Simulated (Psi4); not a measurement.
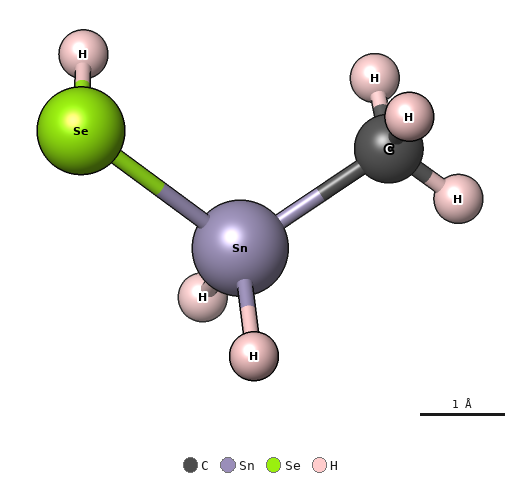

Fig. 1: The structure (ball-and-stick view, seen on its broad side). Sticks mark near contacts. Bond lengths as drawn: C–H 1.09 Å, C–Sn 2.14 Å, H–Se 1.47 Å, H–Sn 1.71 Å and Se–Sn 2.54 Å.

# Single-point calculation of CH$_{6}$SeSn

CH$_{6}$SeSn, SMILES [CH3][SnH2][SeH], computed with MP2/def2-SVPD, RHF, core potentials def2 (Psi4 1.11).

The geometry comes from this level: PBE0-D4/def2-TZVP.

Input file (calc.py):
```python
import psi4

psi4.set_memory(1600000000)
psi4.set_num_threads(1)
psi4.core.set_output_file('output.dat', False)

mol = psi4.geometry("""
C     -0.174500     1.157500    -0.743700
Sn     0.300500    -0.850100    -0.190700
Se     0.644400    -0.976600     2.322400
H      0.629100     1.819800    -0.423700
H     -1.102000     1.460200    -0.258200
H     -0.295900     1.229200    -1.825300
H     -0.953000    -1.923600    -0.638000
H      1.791400    -1.359500    -0.847800
H     -0.751400    -0.603200     2.587900
symmetry c1
""")

options = {'basis': 'def2-SVPD', 'scf_type': 'df', 'num_frozen_docc': 14, 'guess': 'sadno'}
psi4.set_options(options)

e = psi4.energy("mp2", molecule=mol)
print('E =', round(e, 9))
for k, v in sorted(psi4.core.scalar_variables().items()):
    print(f'{k:45s} {v:18.10f}')
```

Command:
```bash
python calc.py
```

Output:
```
=> Loading Basis Set <=

    Name: DEF2-SVPD
    Role: ORBITAL
    Keyword: BASIS

    !!!  WARNING: ECP capability is in beta. Please check occupations closely.  !!!

         ---------------------------------------------------------
                                   SCF
                              RHF Reference
                        1 Threads,   1525 MiB Core
         ---------------------------------------------------------

  ==> Geometry <==

    Molecular point group: c1
    Full point group: C1

    Geometry (in Angstrom), charge = 0, multiplicity = 1:

       Center              X                  Y                   Z               Mass
    ------------   -----------------  -----------------  -----------------  -----------------
         C           -0.563490526692     1.916947598289    -1.443178182543    12.000000000000
         SN          -0.088490526692    -0.090652401711    -0.890178182543   119.902201630000
         SE           0.255409473308    -0.217152401711     1.622921817457    79.916521800000
         H            0.240109473308     2.579247598289    -1.123178182543     1.007825032230
         H           -1.490990526692     2.219647598289    -0.957678182543     1.007825032230
         H           -0.684890526692     1.988647598289    -2.524778182543     1.007825032230
         H           -1.341990526692    -1.164152401711    -1.337478182543     1.007825032230
         H            1.402409473308    -0.600052401711    -1.547278182543     1.007825032230
         H           -1.140390526692     0.156247598289     1.888421817457     1.007825032230

  Running in c1 symmetry.

  Rotational constants: A =      0.26608  B =      0.04496  C =      0.03978 [cm^-1]
  Rotational constants: A =   7976.74644  B =   1347.90350  C =   1192.60961 [MHz]
  Nuclear repulsion =  297.010330556637143

  Charge       = 0
  Multiplicity = 1
  Electrons    = 68
  Nalpha       = 34
  Nbeta        = 34

  ==> Algorithm <==

  SCF Algorithm Type is DF.
  DIIS enabled.
  MOM disabled.
  Fractional occupation disabled.
  Guess Type is SADNO.
  Energy threshold   = 1.00e-08
  Density threshold  = 1.00e-08
  Integral threshold = 1.00e-12

  ==> Primary Basis <==

  Basis Set: DEF2-SVPD
    Blend: DEF2-SVPD
    Number of shells: 59
    Number of basis functions: 141
    Number of Cartesian functions: 150
    Spherical Harmonics?: true
    Max angular momentum: 2

  Core potential: DEF2-SVPD
    Number of shells: 4
    Number of ECP primitives: 18
    Number of ECP core electrons: 28
    Max angular momentum: 3

   => Loading Basis Set <=

    Name: (DEF2-SVPD AUX)
    Role: JKFIT
    Keyword: DF_BASIS_SCF

  ==> Integral Setup <==

  DFHelper Memory: AOs need 0.104 GiB; user supplied 1.118 GiB.
  SCF_SUBTYPE=INCORE selected. In-core MEM_DF algorithm will be used.
  Using in-core AOs.

  ==> MemDFJK: Density-Fitted J/K Matrices <==

    J tasked:                   Yes
    K tasked:                   Yes
    wK tasked:                   No
    Memory [MiB]:              1144
    Algorithm:                 Core
    Schwarz Cutoff:           1E-12
    Mask sparsity (%):       2.7262
    Fitting Condition:        1E-10

   => Auxiliary Basis Set <=

  Basis Set: (DEF2-SVPD AUX)
    Blend: DEF2-UNIVERSAL-JKFIT
    Number of shells: 167
    Number of basis functions: 667
    Number of Cartesian functions: 889
    Spherical Harmonics?: true
    Max angular momentum: 5

  Minimum eigenvalue in the overlap matrix is 5.1706316550E-04.
  Reciprocal condition number of the overlap matrix is 6.2062472453E-05.
    Using symmetric orthogonalization.

  ==> Pre-Iterations <==

   -------------------------------------------------------
    Irrep   Nso     Nmo     Nalpha   Nbeta   Ndocc  Nsocc
   -------------------------------------------------------
     A        141     141      34      34      34       0
   -------------------------------------------------------
    Total     141     141      34      34      34       0
   -------------------------------------------------------

  ==> Iterations <==

                           Total Energy        Delta E     RMS |[F,P]|

   @DF-RHF iter   1: -2653.10406113423551   -2.65310e+03   1.56325e-02 DIIS/ADIIS
   @DF-RHF iter   2: -2654.10372332336328   -9.99662e-01   3.22665e-03 DIIS/ADIIS
   @DF-RHF iter   3: -2654.21820334232461   -1.14480e-01   1.37315e-03 DIIS/ADIIS
   @DF-RHF iter   4: -2654.23881066892818   -2.06073e-02   2.57137e-04 DIIS/ADIIS
   @DF-RHF iter   5: -2654.24028701883890   -1.47635e-03   9.78802e-05 DIIS
   @DF-RHF iter   6: -2654.24050493361119   -2.17915e-04   2.00391e-05 DIIS
   @DF-RHF iter   7: -2654.24051942355027   -1.44899e-05   5.08354e-06 DIIS
   @DF-RHF iter   8: -2654.24052013266601   -7.09116e-07   1.60482e-06 DIIS
   @DF-RHF iter   9: -2654.24052020295085   -7.02848e-08   4.04079e-07 DIIS
   @DF-RHF iter  10: -2654.24052020711724   -4.16640e-09   9.71720e-08 DIIS
   @DF-RHF iter  11: -2654.24052020747104   -3.53793e-10   2.99012e-08 DIIS
   @DF-RHF iter  12: -2654.24052020751105   -4.00178e-11   1.06922e-08 DIIS
   @DF-RHF iter  13: -2654.24052020751742   -6.36646e-12   3.41262e-09 DIIS
  Energy and wave function converged.

  ==> Post-Iterations <==

    Orbital Energies [Eh]
    ---------------------

    Doubly Occupied:

       1A   -460.782371     2A    -60.608928     3A    -54.225612
       4A    -54.225295     5A    -54.224464     6A    -11.238706
       7A     -8.889097     8A     -6.626567     9A     -6.624246
      10A     -6.619044    11A     -5.877908    12A     -4.069060
      13A     -4.066214    14A     -4.065501    15A     -2.616452
      16A     -2.614783    17A     -2.609108    18A     -2.606513
      19A     -2.605648    20A     -1.337623    21A     -1.335606
      22A     -1.335436    23A     -1.329535    24A     -1.329296
      25A     -0.937080    26A     -0.894864    27A     -0.647897
      28A     -0.572313    29A     -0.570990    30A     -0.506393
      31A     -0.447667    32A     -0.432113    33A     -0.394147
      34A     -0.342155

    Virtual:

      35A      0.064356    36A      0.069755    37A      0.086419
      38A      0.093451    39A      0.094298    40A      0.118043
      41A      0.130265    42A      0.133912    43A      0.138284
      44A      0.153275    45A      0.176477    46A      0.188285
      47A      0.195562    48A      0.204899    49A      0.206786
      50A      0.215541    51A      0.235285    52A      0.264650
      53A      0.272221    54A      0.288132    55A      0.291627
      56A      0.302284    57A      0.312050    58A      0.313988
      59A      0.331754    60A      0.344361    61A      0.352867
      62A      0.360552    63A      0.386333    64A      0.396669
      65A      0.398049    66A      0.415554    67A      0.422816
      68A      0.426443    69A      0.433335    70A      0.455307
      71A      0.467172    72A      0.477901    73A      0.486553
      74A      0.497462    75A      0.508881    76A      0.510599
      77A      0.538376    78A      0.550294    79A      0.559980
      80A      0.574440    81A      0.591640    82A      0.626140
      83A      0.654278    84A      0.661414    85A      0.703972
      86A      0.733933    87A      0.766819    88A      0.809498
      89A      0.814146    90A      0.840590    91A      0.850801
      92A      0.860684    93A      0.903240    94A      0.941804
      95A      0.971018    96A      0.994999    97A      1.018513
      98A      1.054042    99A      1.088303   100A      1.125330
     101A      1.143684   102A      1.192535   103A      1.207594
     104A      1.222661   105A      1.236944   106A      1.285432
     107A      1.307815   108A      1.338102   109A      1.345663
     110A      1.811926   111A      1.821170   112A      1.928949
     113A      1.944989   114A      1.963915   115A      1.979170
     116A      1.998596   117A      2.019517   118A      2.031896
     119A      2.103849   120A      2.139582   121A      2.157789
     122A      2.223201   123A      2.296971   124A      2.316801
     125A      2.324596   126A      2.349556   127A      2.596887
     128A      2.822843   129A      2.823673   130A      3.113349
     131A      3.414238   132A      3.417018   133A      3.661052
     134A      3.682883   135A      3.697402   136A      3.741016
     137A      3.832687   138A     16.108661   139A     16.268394
     140A     16.515364   141A     52.859111

    Final Occupation by Irrep:
              A
    DOCC [    34 ]
    NA   [    34 ]
    NB   [    34 ]

  @DF-RHF Final Energy: -2654.24052020751742

   => Energetics <=

    Nuclear Repulsion Energy =            297.0103305566371432
    One-Electron Energy =               -4367.2844383234141787
    Two-Electron Energy =                1416.0335875592597858
    Total Energy =                      -2654.2405202075169655

Computation Completed

Properties will be evaluated at   0.000000,   0.000000,   0.000000 [a0]

Properties computed using the SCF density matrix

 Multipole Moments:

 ------------------------------------------------------------------------------------
     Multipole            Electronic (a.u.)      Nuclear  (a.u.)        Total (a.u.)
 ------------------------------------------------------------------------------------

 L = 1.  Multiply by 2.5417464519 to convert [e a0] to [Debye]
 Dipole X            :         -1.0027762            0.6433463           -0.3594299
 Dipole Y            :        -13.4233016           13.8020620            0.3787604
 Dipole Z            :        -41.0063982           40.3161420           -0.6902561
 Magnitude           :                                                    0.8655073

 ------------------------------------------------------------------------------------

	total time  =          2 seconds =       0.03 minutes

  //>>>>>>>>>>>>>>>>>>>>>>>>>>>>>>>>>>>//
  //               DFMP2               //
  //<<<<<<<<<<<<<<<<<<<<<<<<<<<<<<<<<<<//

   => Loading Basis Set <=

    Name: (DEF2-SVPD AUX)
    Role: RIFIT
    Keyword: DF_BASIS_MP2

	 --------------------------------------------------------
	                          DF-MP2
	      2nd-Order Density-Fitted Moller-Plesset Theory
	              RMP2 Wavefunction,   1 Threads

	 --------------------------------------------------------

   => Auxiliary Basis Set <=

  Basis Set: (DEF2-SVPD AUX)
    Blend: DEF2-SVPD-RI
    Number of shells: 145
    Number of basis functions: 475
    Number of Cartesian functions: 574
    Spherical Harmonics?: true
    Max angular momentum: 4

	 --------------------------------------------------------
	                 NBF =   141, NAUX =   475
	 --------------------------------------------------------
	   CLASS    FOCC     OCC    AOCC    AVIR     VIR    FVIR
	   PAIRS      14      34      20     107     107       0
	 --------------------------------------------------------

	-----------------------------------------------------------
	 ==================> DF-MP2 Energies <====================
	-----------------------------------------------------------
	 Reference Energy          =   -2654.2405202075174202 [Eh]
	 Singles Energy            =      -0.0000000000000000 [Eh]
	 Same-Spin Energy          =      -0.1378797292943161 [Eh]
	 Opposite-Spin Energy      =      -0.3895344588902812 [Eh]
	 Correlation Energy        =      -0.5274141881845973 [Eh]
	 Total Energy              =   -2654.7679343957020137 [Eh]
	-----------------------------------------------------------
	 ================> DF-SCS-MP2 Energies <==================
	-----------------------------------------------------------
	 SCS Same-Spin Scale       =       0.3333333333333333 [-]
	 SCS Opposite-Spin Scale   =       1.2000000000000000 [-]
	 SCS Same-Spin Energy      =      -0.0459599097647720 [Eh]
	 SCS Opposite-Spin Energy  =      -0.4674413506683374 [Eh]
	 SCS Correlation Energy    =      -0.5134012604331094 [Eh]
	 SCS Total Energy          =   -2654.7539214679504767 [Eh]
	-----------------------------------------------------------

	total time  =          0 seconds =       0.00 minutes
```

Standard output:
```
E = -2654.767934396
CURRENT CORRELATION ENERGY                         -0.5274141882
CURRENT ENERGY                                  -2654.7679343957
CURRENT REFERENCE ENERGY                        -2654.2405202075
CUSTOM SCS-MP2 CORRELATION ENERGY                  -0.5134012604
CUSTOM SCS-MP2 TOTAL ENERGY                     -2654.7539214680
DD SOLVATION ENERGY                                 0.0000000000
HF KINETIC ENERGY                                2523.0992937473
HF POTENTIAL ENERGY                             -5177.3398139548
HF TOTAL ENERGY                                 -2654.2405202075
HF VIRIAL RATIO                                     2.0519762448
MP2 CORRELATION ENERGY                             -0.5274141882
MP2 DOUBLES ENERGY                                 -0.5274141882
MP2 OPPOSITE-SPIN CORRELATION ENERGY               -0.3895344589
MP2 SAME-SPIN CORRELATION ENERGY                   -0.1378797293
MP2 SINGLES ENERGY                                 -0.0000000000
MP2 TOTAL ENERGY                                -2654.7679343957
NUCLEAR REPULSION ENERGY                          297.0103305566
ONE-ELECTRON ENERGY                             -4367.2844383234
PCM POLARIZATION ENERGY                             0.0000000000
PE ENERGY                                           0.0000000000
SCF ITERATION ENERGY                            -2654.2405202075
SCF ITERATIONS                                     13.0000000000
SCF TOTAL ENERGY                                -2654.2405202075
SCS-MP2 CORRELATION ENERGY                         -0.5134012604
SCS-MP2 TOTAL ENERGY                            -2654.7539214680
TWO-ELECTRON ENERGY                              1416.0335875593
```

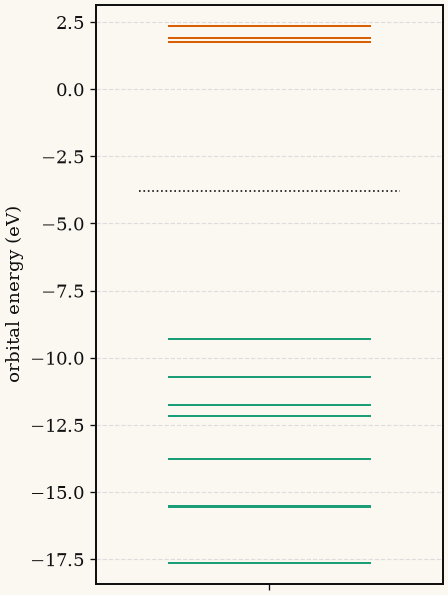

Fig. 2: Orbital energies near the frontier (SCF reference); the dotted line parts filled from empty levels, and levels within 0.02 eV of each other stand side by side. Highest filled −9.31 eV, lowest empty 1.75 eV, 11.06 eV apart.

Summary:

- outcome: converged
- total energy: −2654.767934 hartree
- SCF energy: −2654.240520 hartree
- MP2 energy: −2654.767934 hartree
- correlation energy: −0.527414 hartree
- basis functions: 141
- HOMO of the SCF reference: −9.31 eV
- LUMO of the SCF reference: 1.75 eV
- hardware: 1 thread of INTEL XEON PLATINUM @ 2.30GHz (Emerald Rapids), 24 GiB of memory available, shared host
- wall time: 3 s
- peak memory: 0.31 GiB
